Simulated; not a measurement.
A series of calculations on CH$_{5}$SSi

**1. Relaxation**

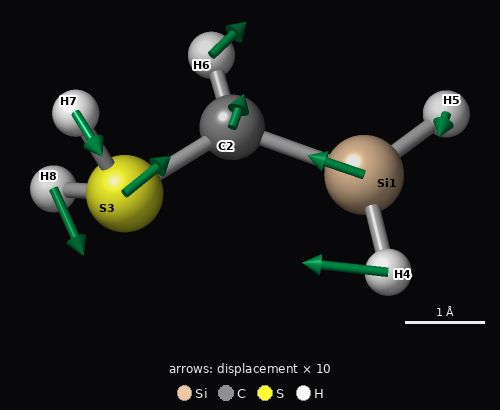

This is a relaxation of CH₅SSi (charge +1). The starting structure is drawn; green arrows show the displacements, 10 times their true length. The two geometries are superimposed by the best rigid fit.

The picture is a ball-and-stick view, seen at a tilt.

The run was meant to prepare an end point of a later path (torsion) calculation, from a guessed geometry; whether the relaxed structure still is that end point isn't judged here.

These are results of RHF/def2-TZVP, not measurements.

Input
```yaml
crystal:
  periodic: [false, false, false]
  atoms:
    - { symbol: Si, position_ang: [-0.86644, 0.98272, -0.98902] }
    - { symbol: C, position_ang: [0.12021, 0.24491, 0.30488] }
    - { symbol: S, position_ang: [0.57159, -1.45818, 0.32342] }
    - { symbol: H, position_ang: [-1.34332, 0.18287, -2.10205] }
    - { symbol: H, position_ang: [-1.17833, 2.39292, -0.89983] }
    - { symbol: H, position_ang: [0.49446, 0.80834, 1.14575] }
    - { symbol: H, position_ang: [1.90411, -1.37187, 0.59871] }
    - { symbol: H, position_ang: [0.29772, -1.78171, 1.61814] }
total_charge: 1
basis:
  gaussian: { orbitals: def2-TZVP }
hamiltonian:
  xc: hf
relax:
  f_tol: 0.015
  max_steps: 40
output:
  orbitals: {}
```

Launched with:
```bash
dft run input.yaml --threads 2 --pin off --max-ram 3072MiB --backend cpu --events-out ev --progress --plain --runs-dir out
```

What did the optimiser do to the structure, and how much energy did it gain?

Answer. The energy falls by 4.15 kcal/mol in 5 accepted moves (6 points after the start). Largest force component: 1.9 eV/Å at the start, 0.0031 eV/Å at the end. The line search rejected the trial step at point 4 of the run, counted from 0. H4 moves most after the best rigid fit: 0.11 Å. By element the largest moves are H 0.11 Å, S 0.08 Å, Si 0.08 Å, C 0.05 Å. Some distances before and after: Si1–C2 1.787 → 1.712 Å, C2–S3 1.762 → 1.722 Å, S3–H7 1.363 → 1.336 Å, Si1–H4 1.451 → 1.458 Å. Bond angles that change, for instance: C2–S3–H7 101.0° → 105.1°, H7–S3–H8 91.1° → 95.1°, Si1–C2–S3 123.2° → 120.8°.

**2. Relaxation**

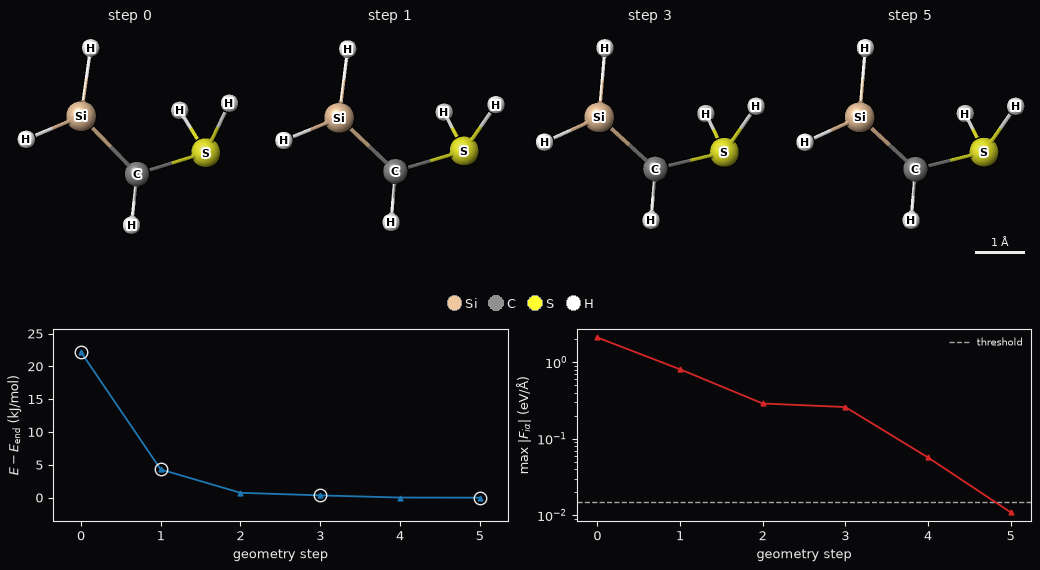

Frames of a relaxation of CH5SSi (charge +1), marked on the history of the run. Style: ball-and-stick. Shown at a tilt.

The run was meant to prepare an end point of a later path (torsion) calculation, from a guessed geometry; whether the relaxed structure still is that end point isn't judged here.

Theory: RHF/def2-TZVP. (no spin polarisation; force threshold 0.015 eV/Å; at most 40 steps)

Q: What happens along the run?

A: Over 5 geometry steps the energy falls by 22.2 kJ/mol. The largest force component goes from 2.1 to 0.011 eV/Å. An H atom moves most after the best rigid fit: 0.16 Å. Largest moves by element: H 0.16 Å, C 0.11 Å, Si 0.04 Å, S 0.04 Å. Some distances before and after: C–Si 1.787 → 1.709 Å, H–S 1.363 → 1.334 Å, C–S 1.762 → 1.734 Å, H–Si 1.451 → 1.460 Å. Bond angles that change, for instance: Si–C–S 123.2° → 129.3°, C–S–H 101.0° → 106.4°, S–C–H 114.1° → 109.7°. The run took 8.3 s on 2 threads of Intel(R) Xeon(R) Platinum 8488C (Sapphire Rapids), with other jobs on the host, peak memory 0.28 GiB. From step 0 to 1: H atoms move most (0.14 Å), energy −17.9 kJ/mol. From step 1 to 3: an H atom moves most (0.07 Å), energy −3.95 kJ/mol. From step 3 to 5: an H atom moves most (0.02 Å), energy −0.35 kJ/mol.

```tsv
step	E − E(0), kJ/mol	largest force component, eV/Å
0	0.00	2.1173
1	-17.89	0.8130
2	-21.44	0.2899
3	-21.84	0.2605
4	-22.17	0.0571
5	-22.19	0.0110
```

**3. Path**

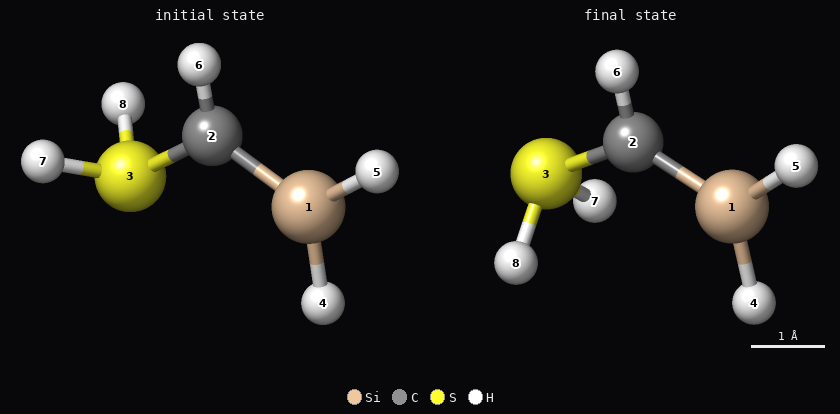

The two relaxed end points of a path for CH$_{5}$SSi (charge +1). Style: ball-and-stick. Shown at a tilt.

Computed with RHF/def2-TZVP.

Input
```yaml
crystal:
  periodic: [false, false, false]
  atoms:
    - { symbol: Si, position_ang: [-0.825089, 0.950193, -0.933035] }
    - { symbol: C, position_ang: [0.127699, 0.290234, 0.326838] }
    - { symbol: S, position_ang: [0.559574, -1.377, 0.326764] }
    - { symbol: H, position_ang: [-1.290964, 0.113863, -2.033285] }
    - { symbol: H, position_ang: [-1.181777, 2.361655, -0.917886] }
    - { symbol: H, position_ang: [0.488086, 0.874954, 1.151758] }
    - { symbol: H, position_ang: [1.87924, -1.395037, 0.531983] }
    - { symbol: H, position_ang: [0.243231, -1.818862, 1.546864] }
total_charge: 1
basis:
  gaussian: { orbitals: def2-TZVP }
hamiltonian:
  xc: hf
neb:
  order_check: false
  images: 7
  f_tol: 0.05
  max_iterations: 60
  initial_path: idpp
  final_atoms:
    - { symbol: Si, position_ang: [-0.73646282, 0.8482674, -0.82690999] }
    - { symbol: C, position_ang: [0.22085115, 0.45947502, 0.53379507] }
    - { symbol: S, position_ang: [0.90478884, -1.06589802, 0.99522496] }
    - { symbol: H, position_ang: [-1.09445861, -0.16648616, -1.81387821] }
    - { symbol: H, position_ang: [-1.21195904, 2.21021106, -1.0224819] }
    - { symbol: H, position_ang: [0.48535992, 1.20867979, 1.25610242] }
    - { symbol: H, position_ang: [-0.09220027, -1.95141829, 0.96348095] }
    - { symbol: H, position_ang: [1.52408081, -1.5428308, -0.08533231] }
```

Run as
```bash
dft run input.yaml --threads 2 --pin off --max-ram 3072MiB --backend cpu --events-out ev --progress --plain --runs-dir out
```

What barrier does the band find between them, and by what path?

The highest point, image 4, lies 0.33 eV above the start and 0.16 eV above the end; the end is at +0.17 eV relative to the start. The motion is a rotation about the C2–S3 bond by about 180°. No bond forms or breaks between the ends. Among the angles between lasting bonds that change up to the highest image: Si1–C2–S3 120.8° → 127.8°, S3–C2–H6 116.3° → 111.1°. The band is converged.

Energies of the converged images:

| image | path (Å) | E (eV) |
| --- | --- | --- |
| 0 | 0.00 | 0.000 |
| 1 | 0.48 | 0.048 |
| 2 | 0.95 | 0.166 |
| 3 | 1.43 | 0.285 |
| 4 | 1.90 | 0.331 |
| 5 | 2.50 | 0.281 |
| 6 | 3.09 | 0.205 |
| 7 | 3.68 | 0.172 |
| 8 | 4.28 | 0.168 |

The geometry at the top of the path:

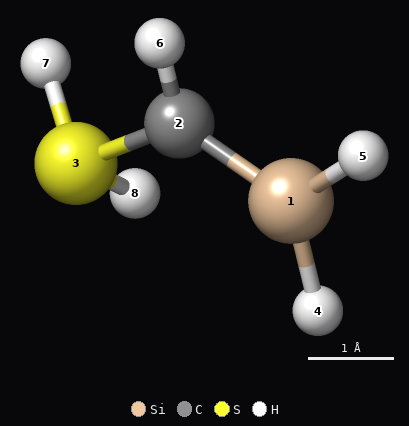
